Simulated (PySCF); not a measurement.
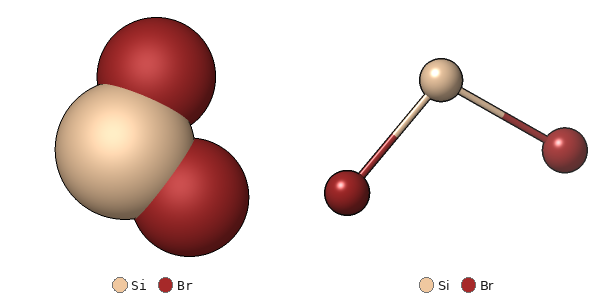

Both panels show the same species.

The geometry was computed by an optimisation with PBE0/def2-SVP.

**Which formula does it have?**

SiBr₂, 3 atoms: 1 silicon and 2 bromine.

**How many bonds of each kind are drawn?**

2 Br–Si. Sticks follow a distance rule.

Run time: the calculation behind this (3 atoms in its input) took 9.1 s of wall time on 4 threads (processor not recorded).
